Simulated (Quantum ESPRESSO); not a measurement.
# The (110) face of zinc-blende GaP (18-atom slab): surface electronic structure, part 5 of 5

Aim: the bands that angle-resolved photoemission would see on the (110) face of zinc-blende GaP (18-atom slab), and the vacuum level.

Quantum ESPRESSO 7.5; DFT, PBEsol, plane waves, ultrasoft GBRV pseudopotentials, scalar-relativistic.

So far, gap on the k-mesh (eV): step 3 (self-consistent run) 0.991.

**6. Bands by layer**

The bands are solved at chosen points on the fixed potential, and their plane-wave coefficients give each state's share by layer.

bands.in

```
&control
  calculation = 'bands'
  prefix = 'pes'
  outdir = './tmp'
  pseudo_dir = './pp'
  verbosity = 'high'
/
&system
  ibrav = 0
  nat = 18
  ntyp = 2
  ecutwfc = 40.0
  ecutrho = 200.0
  occupations = 'smearing'
  nbnd = 129
  smearing = 'fd'
  degauss = 0.00147
/
&electrons
  conv_thr = 1.1e-07
  mixing_beta = 0.3
  electron_maxstep = 120
  mixing_mode = 'local-TF'
  diago_full_acc = .true.
/
ATOMIC_SPECIES
P 30.9738 p_pbesol_v1.5.uspp.F.UPF
Ga 69.7230 ga_pbesol_v1.4.uspp.F.UPF
CELL_PARAMETERS angstrom
 3.854438940 0.000000000 0.000000000
 0.000000000 5.451001510 0.000000000
 0.000000000 0.000000000 29.717755080
ATOMIC_POSITIONS crystal
P 0.500000000 0.259003410 0.766741290
Ga 0.000000000 0.048374330 0.745569340
Ga 0.500000000 0.477897320 0.697551300
P 0.000000000 0.730673530 0.694098180
Ga 0.000000000 -0.005309590 0.629685360
P 0.500000000 0.245924830 0.629844020
Ga 0.500000000 0.500000000 0.564850780
P 0.000000000 0.750000000 0.564850780
Ga 0.000000000 0.000000000 0.500000000
P 0.500000000 0.250000000 0.500000000
Ga 0.500000000 0.500000000 0.435149220
P 0.000000000 0.750000000 0.435149220
Ga 0.000000000 -0.005309590 0.370314640
P 0.500000000 0.245924830 0.370155980
Ga 0.500000000 0.477897320 0.302448700
P 0.000000000 0.730673530 0.305901820
Ga 0.000000000 0.048374330 0.254430660
P 0.500000000 0.259003410 0.233258710
K_POINTS crystal
36
 0.50000000 0.00000000 0.00000000 1
 0.45000000 0.00000000 0.00000000 1
 0.40000000 0.00000000 0.00000000 1
 0.35000000 0.00000000 0.00000000 1
 0.30000000 0.00000000 0.00000000 1
 0.25000000 0.00000000 0.00000000 1
 ! [... 28 more points ...]
 0.50000000 0.12500000 0.00000000 1
 0.50000000 0.06250000 0.00000000 1
```

Started as:

```bash
$ OMP_NUM_THREADS=1 mpirun -n 4 pw.x -nk 4 -in bands.in > bands.out
```

Log:

```text
[banner, memory and clock lines left out]
Program PWSCF v.7.5 starts

          URL

     Atomic positions and unit cell read from directory:
     ./tmp/pes.save/

     Message from routine setup:
     using ibrav=0 with symmetry is DISCOURAGED, use correct ibrav instead

     G-vector sticks info

     bravais-lattice index     =            0
     lattice parameter (alat)  =       7.2838  a.u.
     unit-cell volume          =    4213.5686 (a.u.)^3
     number of atoms/cell      =           18
     number of atomic types    =            2
     number of electrons       =       216.00
     number of Kohn-Sham states=          129
     kinetic-energy cutoff     =      40.0000  Ry
     charge density cutoff     =     200.0000  Ry
     Exchange-correlation= SLA  PW   PSX  PSC
                           (   1   4  10   8   0   0   0)

     celldm(1)=   7.283834  celldm(2)=   0.000000  celldm(3)=   0.000000
     celldm(4)=   0.000000  celldm(5)=   0.000000  celldm(6)=   0.000000

     crystal axes: (cart. coord. in units of alat)
               a(1) = (   1.000000   0.000000   0.000000 )
               a(2) = (   0.000000   1.414214   0.000000 )
               a(3) = (   0.000000   0.000000   7.710008 )

     reciprocal axes: (cart. coord. in units 2 pi/alat)
               b(1) = (  1.000000  0.000000  0.000000 )
               b(2) = (  0.000000  0.707107  0.000000 )
               b(3) = (  0.000000  0.000000  0.129702 )

     PseudoPot. # 1 for P  read from file:
     ./pp/p_pbesol_v1.5.uspp.F.UPF
     Pseudo is Ultrasoft + core correction, Zval =  5.0
     Generated by new atomic code, or converted to UPF format
     Using radial grid of  903 points,  6 beta functions with:
                l(1) =   0
                l(2) =   0
                l(3) =   1
                l(4) =   1
                l(5) =   2
                l(6) =   2
     Q(r) pseudized with  8 coefficients,  rinner =    1.300   1.300   1.300
                                                       1.300   1.300

     PseudoPot. # 2 for Ga read from file:
     ./pp/ga_pbesol_v1.4.uspp.F.UPF
     Pseudo is Ultrasoft + core correction, Zval = 19.0
     Generated by new atomic code, or converted to UPF format
     Using radial grid of  871 points,  6 beta functions with:
                l(1) =   0
                l(2) =   0
                l(3) =   1
                l(4) =   1
                l(5) =   2
                l(6) =   2
     Q(r) pseudized with  8 coefficients,  rinner =    1.250   1.250   1.250
                                                       1.250   1.250

     atomic species   valence    mass     pseudopotential
     P                 5.00    30.97380     P ( 1.00)
     Ga               19.00    69.72300     Ga( 1.00)

      4 Sym. Ops. (no inversion) found

                                    s                        frac. trans.

      isym =  1     identity

 cryst.   s( 1) = (     1          0          0      )
                  (     0          1          0      )
                  (     0          0          1      )

 cart.    s( 1) = (  1.0000000  0.0000000  0.0000000 )
                  (  0.0000000  1.0000000  0.0000000 )
                  (  0.0000000  0.0000000  1.0000000 )

      isym =  2     180 deg rotation - cart. axis [0,1,0]

 cryst.   s( 2) = (    -1          0          0      )
                  (     0          1          0      )
                  (     0          0         -1      )

 cart.    s( 2) = ( -1.0000000  0.0000000  0.0000000 )
                  (  0.0000000  1.0000000  0.0000000 )
                  (  0.0000000  0.0000000 -1.0000000 )

      isym =  3     inv. 180 deg rotation - cart. axis [0,0,1]

 cryst.   s( 3) = (     1          0          0      )
                  (     0          1          0      )
                  (     0          0         -1      )

 cart.    s( 3) = (  1.0000000  0.0000000  0.0000000 )
                  (  0.0000000  1.0000000  0.0000000 )
                  (  0.0000000  0.0000000 -1.0000000 )

      isym =  4     inv. 180 deg rotation - cart. axis [1,0,0]

 cryst.   s( 4) = (    -1          0          0      )
                  (     0          1          0      )
                  (     0          0          1      )

 cart.    s( 4) = ( -1.0000000  0.0000000  0.0000000 )
                  (  0.0000000  1.0000000  0.0000000 )
                  (  0.0000000  0.0000000  1.0000000 )

   Cartesian axes

     site n.     atom                  positions (alat units)
         1        P      tau(   1) = (   0.5000000   0.3662862   5.9115815  )
         2        Ga     tau(   2) = (   0.0000000   0.0684117   5.7483456  )
         3        Ga     tau(   3) = (   0.5000000   0.6758491   5.3781261  )
         4        P      tau(   4) = (   0.0000000   1.0333287   5.3515025  )
         5        Ga     tau(   5) = (   0.0000000  -0.0075089   4.8548792  )
         6        P      tau(   6) = (   0.5000000   0.3477903   4.8561024  )
         7        Ga     tau(   7) = (   0.5000000   0.7071070   4.3550040  )
         8        P      tau(   8) = (   0.0000000   1.0606605   4.3550040  )
         9        Ga     tau(   9) = (   0.0000000   0.0000000   3.8550040  )
        10        P      tau(  10) = (   0.5000000   0.3535535   3.8550040  )
        11        Ga     tau(  11) = (   0.5000000   0.7071070   3.3550040  )
        12        P      tau(  12) = (   0.0000000   1.0606605   3.3550040  )
        13        Ga     tau(  13) = (   0.0000000  -0.0075089   2.8551288  )
        14        P      tau(  14) = (   0.5000000   0.3477903   2.8539056  )
        15        Ga     tau(  15) = (   0.5000000   0.6758491   2.3318819  )
        16        P      tau(  16) = (   0.0000000   1.0333287   2.3585055  )
        17        Ga     tau(  17) = (   0.0000000   0.0684117   1.9616624  )
        18        P      tau(  18) = (   0.5000000   0.3662862   1.7984265  )

   Crystallographic axes

     site n.     atom                  positions (cryst. coord.)
         1        P      tau(   1) = (  0.5000000  0.2590034  0.7667413  )
         2        Ga     tau(   2) = (  0.0000000  0.0483743  0.7455693  )
         3        Ga     tau(   3) = (  0.5000000  0.4778973  0.6975513  )
         4        P      tau(   4) = (  0.0000000  0.7306735  0.6940982  )
         5        Ga     tau(   5) = (  0.0000000 -0.0053096  0.6296854  )
         6        P      tau(   6) = (  0.5000000  0.2459248  0.6298440  )
         7        Ga     tau(   7) = (  0.5000000  0.5000000  0.5648508  )
         8        P      tau(   8) = (  0.0000000  0.7500000  0.5648508  )
         9        Ga     tau(   9) = (  0.0000000  0.0000000  0.5000000  )
        10        P      tau(  10) = (  0.5000000  0.2500000  0.5000000  )
[...]
k(    1) = (   0.5000000   0.0000000   0.0000000), wk =   0.0555556
        k(    2) = (   0.4500000   0.0000000   0.0000000), wk =   0.0555556
        k(    3) = (   0.4000000   0.0000000   0.0000000), wk =   0.0555556
        k(    4) = (   0.3500000   0.0000000   0.0000000), wk =   0.0555556
        k(    5) = (   0.3000000   0.0000000   0.0000000), wk =   0.0555556
        k(    6) = (   0.2500000   0.0000000   0.0000000), wk =   0.0555556
        k(    7) = (   0.2000000   0.0000000   0.0000000), wk =   0.0555556
        k(    8) = (   0.1500000   0.0000000   0.0000000), wk =   0.0555556
        k(    9) = (   0.1000000   0.0000000   0.0000000), wk =   0.0555556
        k(   10) = (   0.0500000   0.0000000   0.0000000), wk =   0.0555556
        k(   11) = (   0.0000000   0.0000000   0.0000000), wk =   0.0555556
        k(   12) = (   0.0000000   0.0441942   0.0000000), wk =   0.0555556
        k(   13) = (   0.0000000   0.0883883   0.0000000), wk =   0.0555556
        k(   14) = (   0.0000000   0.1325825   0.0000000), wk =   0.0555556
        k(   15) = (   0.0000000   0.1767766   0.0000000), wk =   0.0555556
        k(   16) = (   0.0000000   0.2209708   0.0000000), wk =   0.0555556
[...]
cryst. coord.
[...]
k(   29) = (   0.5000000   0.5000000   0.0000000), wk =   0.0555556
        k(   30) = (   0.5000000   0.4375000   0.0000000), wk =   0.0555556
        k(   31) = (   0.5000000   0.3750000   0.0000000), wk =   0.0555556
        k(   32) = (   0.5000000   0.3125000   0.0000000), wk =   0.0555556
        k(   33) = (   0.5000000   0.2500000   0.0000000), wk =   0.0555556
        k(   34) = (   0.5000000   0.1875000   0.0000000), wk =   0.0555556
        k(   35) = (   0.5000000   0.1250000   0.0000000), wk =   0.0555556
        k(   36) = (   0.5000000   0.0625000   0.0000000), wk =   0.0555556

     Dense  grid:   201471 G-vectors     FFT dimensions: (  36,  48, 256)

     Smooth grid:   144003 G-vectors     FFT dimensions: (  30,  45, 240)

     Dynamical RAM for                 wfc:      35.43 MB

     Dynamical RAM for     wfc (w. buffer):      35.43 MB

     Dynamical RAM for           str. fact:       6.15 MB

     Dynamical RAM for           local pot:       0.00 MB

     Dynamical RAM for          nlocal pot:      88.99 MB

     Dynamical RAM for                qrad:       2.27 MB

     Dynamical RAM for          rho,v,vnew:      19.35 MB

     Dynamical RAM for           G-vectors:      12.63 MB

     Dynamical RAM for          h,s,v(r/c):       3.05 MB

     Dynamical RAM for          <psi|beta>:       0.64 MB

     Dynamical RAM for                 psi:      70.87 MB

     Dynamical RAM for                hpsi:      70.87 MB

     Dynamical RAM for                spsi:      70.87 MB

     Dynamical RAM for      wfcinit/wfcrot:      71.25 MB

     Dynamical RAM for           addusdens:     152.17 MB

     Check: negative core charge=   -0.000001

     The potential is recalculated from file :
     ./tmp/pes.save/charge-density

     negative rho (up, down):  7.157E-04 0.000E+00
     Starting wfcs are  144 randomized atomic wfcs

     Band Structure Calculation
     Davidson diagonalization with overlap

     Computing kpt #:     1  of     9 on this pool

     Computing kpt #:     2  of     9 on this pool

     Computing kpt #:     3  of     9 on this pool

     Computing kpt #:     4  of     9 on this pool

     Computing kpt #:     5  of     9 on this pool
     c_bands:  1 eigenvalues not converged

     Computing kpt #:     6  of     9 on this pool

     Computing kpt #:     7  of     9 on this pool
     c_bands:  1 eigenvalues not converged

     Computing kpt #:     8  of     9 on this pool

     Computing kpt #:     9  of     9 on this pool

     ethr =  5.09E-11,  avg # of iterations = 80.9

     End of band structure calculation

          k = 0.5000 0.0000 0.0000 ( 17998 PWs)   bands (ev):

   -91.8405 -91.8404 -91.6930 -91.6929 -91.6676 -91.6676 -91.6276 -91.6273
   -91.6262 -91.6258 -91.6256 -91.6185 -91.6184 -91.6168 -91.6167 -91.6155
   -91.6155 -91.6155 -91.6154 -91.6150 -91.6150 -91.5462 -91.5462 -91.5365
   -91.5365 -91.5226 -91.5225 -12.4235 -12.4233 -12.3799 -12.3746 -12.3680
   -12.3670 -12.3594 -12.3391 -12.3367 -12.3364 -12.3314 -12.2960 -12.2960
   -12.2775 -12.2770 -12.2379 -12.2312 -12.2258 -12.2251 -12.2154 -12.2112
   -12.2093 -12.2049 -12.2032 -12.2022 -12.1977 -12.1942 -12.1823 -12.1804
   -12.1747 -12.1717 -12.1688 -12.1614 -12.1511 -12.1482 -12.1453 -12.1450
   -12.1412 -12.1390 -12.1181 -12.1181 -12.0879 -12.0879 -12.0707 -12.0707
    -8.3352  -8.2535  -8.1238  -7.9512  -7.8031  -7.5968  -7.4673  -7.0377
    -6.9703  -4.3780  -4.2864  -3.9194  -3.7302  -3.5873  -3.4029  -3.3035
    -3.2643  -3.1867  -1.2990  -1.2553  -1.0943  -0.9525  -0.7966  -0.6318
    -0.5072  -0.5065  -0.3845  -0.3175  -0.2573   0.1177   0.2078   0.3639
     0.5360   0.7505   1.2374   1.3862   3.2250   3.3073   4.0251   4.0849
     4.2242   4.4130   4.5431   4.9305   5.0060   5.1463   5.3901   5.5918
     5.7295   5.9698   6.1459   6.4694   7.0259   7.1091   7.3389   7.4863
     7.5575

          k = 0.4500 0.0000 0.0000 ( 17972 PWs)   bands (ev):

[...]
7.6465

          k = 0.4000 0.0000 0.0000 ( 18018 PWs)   bands (ev):

[...]
7.8810

          k = 0.3500 0.0000 0.0000 ( 18014 PWs)   bands (ev):

[...]
8.0098

          k = 0.3000 0.0000 0.0000 ( 18001 PWs)   bands (ev):

[...]
7.9168

          k = 0.2500 0.0000 0.0000 ( 18033 PWs)   bands (ev):

[...]
7.6435

          k = 0.2000 0.0000 0.0000 ( 18023 PWs)   bands (ev):

[...]
7.5378

          k = 0.1500 0.0000 0.0000 ( 18057 PWs)   bands (ev):

[...]
7.2021

          k = 0.1000 0.0000 0.0000 ( 18051 PWs)   bands (ev):

[...]
7.0577

          k = 0.0500 0.0000 0.0000 ( 18013 PWs)   bands (ev):

[...]
6.9642

          k = 0.0000 0.0000 0.0000 ( 17991 PWs)   bands (ev):

[...]
6.9568

          k = 0.0000 0.0442 0.0000 ( 18033 PWs)   bands (ev):

[...]
6.9677

          k = 0.0000 0.0884 0.0000 ( 18051 PWs)   bands (ev):

[...]
7.0436

          k = 0.0000 0.1326 0.0000 ( 18055 PWs)   bands (ev):

[...]
7.0767

          k = 0.0000 0.1768 0.0000 ( 18039 PWs)   bands (ev):

[...]
7.0134

          k = 0.0000 0.2210 0.0000 ( 18031 PWs)   bands (ev):

[...]
7.2024

[...]
7.6128

          k = 0.4000 0.3536 0.0000 ( 17988 PWs)   bands (ev):

[...]
7.6479

          k = 0.4500 0.3536 0.0000 ( 18000 PWs)   bands (ev):

[...]
7.5789

          k = 0.5000 0.3536 0.0000 ( 18004 PWs)   bands (ev):

[...]
7.7679

          k = 0.5000 0.3094 0.0000 ( 17988 PWs)   bands (ev):

[...]
7.7784

          k = 0.5000 0.2652 0.0000 ( 18012 PWs)   bands (ev):

[...]
7.8745

          k = 0.5000 0.2210 0.0000 ( 17998 PWs)   bands (ev):

[...]
7.9311

          k = 0.5000 0.1768 0.0000 ( 17988 PWs)   bands (ev):

[...]
7.9471

          k = 0.5000 0.1326 0.0000 ( 17962 PWs)   bands (ev):

[...]
-91.5364 -91.5226 -91.5226 -12.4199 -12.4198 -12.3760 -12.3706 -12.3668
   -12.3660 -12.3588 -12.3374 -12.3356 -12.3352 -12.3321 -12.2955 -12.2955
   -12.2805 -12.2803 -12.2395 -12.2330 -12.2275 -12.2265 -12.2213 -12.2170
   -12.2096 -12.2094 -12.2063 -12.2047 -12.1933 -12.1892 -12.1819 -12.1801
   -12.1783 -12.1701 -12.1685 -12.1604 -12.1522 -12.1480 -12.1476 -12.1469
   -12.1404 -12.1386 -12.1208 -12.1208 -12.0883 -12.0883 -12.0704 -12.0704
    -8.2785  -8.1992  -8.0645  -7.9017  -7.7484  -7.5556  -7.4282  -7.0093
    -6.9469  -4.3321  -4.2679  -3.9364  -3.8473  -3.8132  -3.7867  -3.7112
[... further rows ...]
```

Run time: 9.8 min. Hardware: 4 MPI ranks of AMD EPYC 9R14 (Zen 4), shared host.

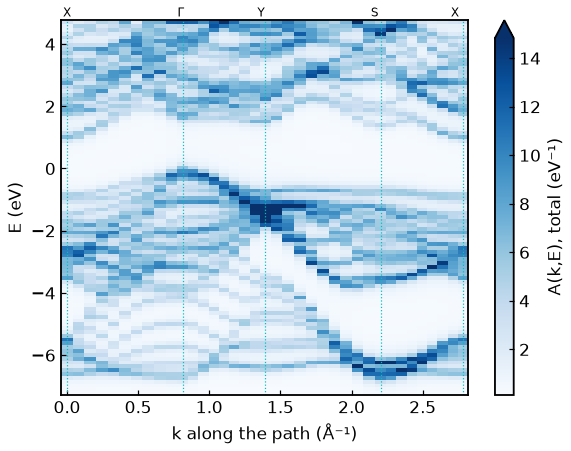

A(k,E), total over k along the path and E. Zero: valence-band maximum.

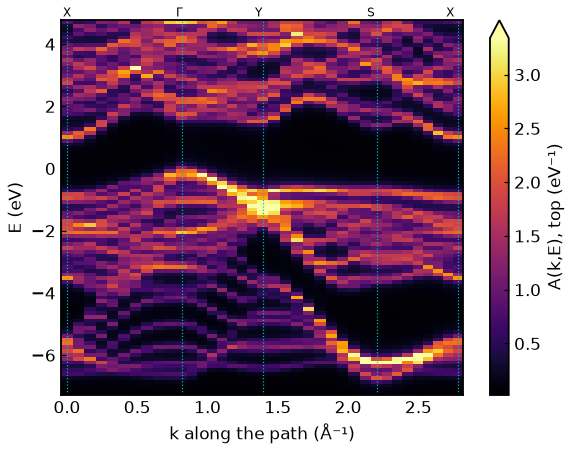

A(k,E), top over k along the path and E. Zero: valence-band maximum.

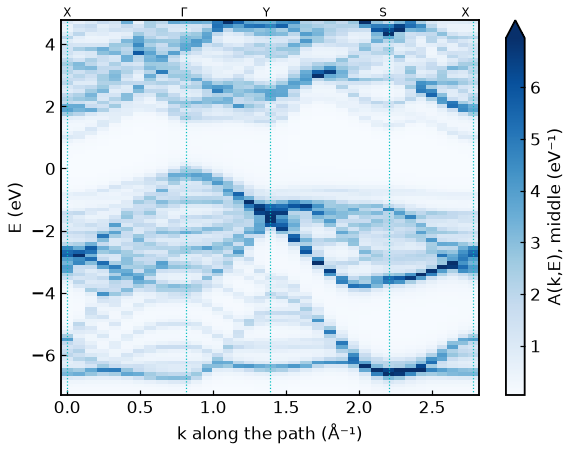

A(k,E), middle over k along the path and E. Zero: valence-band maximum.

Peaks of A(k,E) at the labelled points: for each region the eleven nearest the zero at most, each over 6 % of that point's highest, and the highest may be left out; weight and spread sum the levels within three half widths or 0.3 eV, so near peaks share levels. Peaks of the spectral function, the first 40 of 132 rows:

| point | weight on | E (eV) | A (1/eV) | weight near the peak | rms spread of levels (eV) |
| --- | --- | --- | --- | --- | --- |
| X | total | -2.04 | 7.55 | 3 | 0.102 |
| X | total | -1.88 | 6.468 | 4 | 0.159 |
| X | total | -1.7 | 5.891 | 3 | 0.158 |
| X | total | -1.48 | 5.114 | 2 | 0.107 |
| X | total | -0.98 | 5.234 | 2 | 0.074 |
| X | total | -0.86 | 5.188 | 2 | 0.074 |
| X | total | 1.04 | 6.539 | 2 | 0.041 |
| X | total | 1.84 | 8.268 | 3 | 0.083 |
| X | total | 1.98 | 6.681 | 4 | 0.149 |
| X | total | 2.18 | 6.443 | 3 | 0.131 |
| X | total | 2.3 | 6.118 | 2 | 0.065 |
| X | top | -2.52 | 1.773 | 0.616 | 0.09 |
| X | top | -2.04 | 2.242 | 1.011 | 0.105 |
| X | top | -1.88 | 2.364 | 1.348 | 0.155 |
| X | top | -1.7 | 1.922 | 0.957 | 0.147 |
| X | top | -1.5 | 1.169 | 0.536 | 0.104 |
| X | top | -0.98 | 2.215 | 0.839 | 0.074 |
| X | top | -0.86 | 2.039 | 0.839 | 0.074 |
| X | top | 1.04 | 2.549 | 0.792 | 0.041 |
| X | top | 1.8 | 0.974 | 0.326 | 0.09 |
| X | top | 2 | 0.879 | 0.597 | 0.167 |
| X | top | 2.18 | 1.475 | 0.562 | 0.112 |
| X | middle | -2.74 | 6.477 | 3.434 | 0.155 |
| X | middle | -2.1 | 1.734 | 0.491 | 0.072 |
| X | middle | -1.7 | 1.309 | 0.726 | 0.123 |
| X | middle | -1.48 | 2.104 | 0.682 | 0.099 |
| X | middle | -0.86 | 0.65 | 0.181 | 0.068 |
| X | middle | 1 | 1.058 | 0.285 | 0.038 |
| X | middle | 1.84 | 4.115 | 1.611 | 0.083 |
| X | middle | 1.98 | 3.706 | 1.77 | 0.114 |
| X | middle | 2.3 | 2.816 | 0.722 | 0.054 |
| X | middle | 2.74 | 2.019 | 0.764 | 0.093 |
| X | middle | 2.9 | 1.906 | 1.284 | 0.189 |
| Γ | total | -2.6 | 8.882 | 3 | 0.108 |
| Γ | total | -2.38 | 5.754 | 3 | 0.108 |
| Γ | total | -2.02 | 11.91 | 3 | 0.021 |
| Γ | total | -1.6 | 4.878 | 1 | 0 |
| Γ | total | -1.02 | 10.32 | 3 | 0.043 |
| Γ | total | -0.64 | 5.179 | 1 | 0 |
| Γ | total | -0.24 | 10.21 | 5 | 0.109 |

**7. Outcome**

```
ionisation potential          : 5.31 eV
electron affinity (Kohn–Sham) : 4.32 eV
```

What this shows: The valence top of the (110) face of zinc-blende GaP (18-atom slab) lies 5.31 eV below the vacuum and the lowest empty level 4.32 eV. Only the strongest levels a point were stored, too few to count surface states. At 21.2 eV the valence spectrum has its highest listed peaks within 10.8 eV at 0.8 eV (P 3p), 1.7 eV (P 3p), 6.2 eV (P 3p) and 9.8 eV (Ga 4p). At 1486.7 eV the valence spectrum has its highest listed peaks within 13 eV at 1.9 eV (mixed, P 3p leading), 2.6 eV (mixed, P 3p leading), 3.2 eV (mixed, P 3p leading), 6.3 eV (Ga 4s) and 9.9 eV (P 3s), and the deeper Ga 3d line at 14.5 eV is higher still (without the spin–orbit splitting that a measurement shows). The shell named is the one with most of the intensity, cross sections included, not always the one with most states there. In the main run, from 1486.7 eV towards hard X-rays the Ga 4s share grows by 32 points, as its cross section falls more slowly with photon energy than those of the shells it gains on. Semilocal functionals put filled localised shells such as Ga 3d too near the top of the filled states. The affinity uses the Kohn–Sham gap, which is too small, so the true affinity is lower and the true ionisation potential usually higher.

[Logs are printed without paths, hosts, clocks, repeated set-up lines and the standing remarks that a program may print on its own settings, such as how far it seeks lower states.]

[Hosts, paths, dates, database ids (printed as entryN), source tags and the programs' standing remarks are cut or masked in the printed files.]

[Maps of the electrostatic potential energy from the unnamed code leave out the sawtooth potential of an applied field or a dipole correction, so their vacuum need not be flat; work functions include it.]
